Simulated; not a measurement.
# Gap against volume in random alloy of the zinc-blende GaP-InP line, x = 0.375 (64 atoms)

The cell holds 64 atoms: 20 Ga, 32 P and 12 In. Cell: a = 11.360 Å, b = 11.360 Å, c = 11.359 Å, α = 90.0°, β = 90.0°, γ = 90.0°. It derives from GaP (zinc-blende GaP-InP) and InP, repeated 2×2×2. The starting structure: Zinc-blende GaP-InP: 64 atoms, 12 of 32 Ga sites given to In at random, cell and internal coordinates interpolated linearly between the end members (Vegard's rule); not relaxed, displaced by a Gaussian of 0.02 Å. Lattice constants are starting values near those of PBE.

Calculated with an electronic-structure code: Kohn-Sham DFT, PBE, PAW (set soft_2), plane waves; cutoff 420 eV, Γ point, fixed occupations. The relaxed cell was scaled evenly and the atoms were relaxed at each volume. The gap is that between the highest filled and the lowest empty Kohn-Sham level on the run's k-points.

| volume (Å³/atom) | gap (eV) |
| --- | --- |
| 20.614 | 1.458 |
| 21.530 | 1.345 |
| 22.217 | ? |
| 22.904 | 0.9498 |
| 23.591 | 0.7513 |
| 24.278 | 0.5672 |

**Question.** Fit a straight line in ln V to the rows given and interpolate to the withheld row.

Worked fit:

A volume deformation potential makes the spacing linear in u = ln(V/V0), with V0 = 22.904 Å³ the relaxed volume; v is the spacing.

```
u = ln(V/V0)  v (eV)
   -0.105361   1.458
  -0.0618759  1.3453
           0  0.9498
   0.0295590  0.7513
   0.0582694  0.5672
```

With n = 5: mean u = -0.0158817, mean v = 1.01432, Σ(u − ū)² = 0.017937, Σ(u − ū)(v − v̄) = -0.10105. Slope b = -0.10105 / 0.017937 = -5.6337; intercept a = v̄ − b ū = 0.92485.

At the withheld volume u = -0.03046, and v = a + b u.

Prediction at 22.217: 1.096 eV. The run gave 1.153 eV, so the fit is low by 0.056 eV (4.9 % of the value).

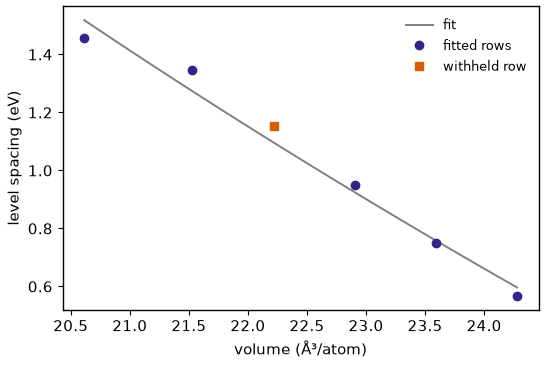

The fit, the rows that it rests on and the withheld row.

The slope, -5.63 eV, says that the spacing narrows on expansion. Among the rows given, the largest miss of the fit is at 21.530, by 0.072 eV (8.1 % of the range of the table).

Limits: The table spans 16 % in volume, wide for a linear law. Semilocal functionals tend to put gaps under measured ones. Only the Γ point is sampled. The mesh needn't hold the band edges.

Measured cost of this study's runs, whether or not they are used above (PBE, In3Ga5P8, 64 atoms, k-mesh 1×1×1, cutoff 420 eV), all on 4 threads of Intel Xeon 6975P-C (Granite Rapids), shared host:

| run | runs | wall time |
| --- | --- | --- |
| SCF and DOS | 1 | 9.8 s |
| relaxation of atoms | 5 | 12 to 15 s each |

[Logs are printed without paths, hosts, clocks, repeated set-up lines and the standing remarks that a program may print on its own settings, such as how far it seeks lower states.]

[Hosts, paths, dates, database ids (printed as entryN), source tags and the programs' standing remarks are cut or masked in the printed files.]
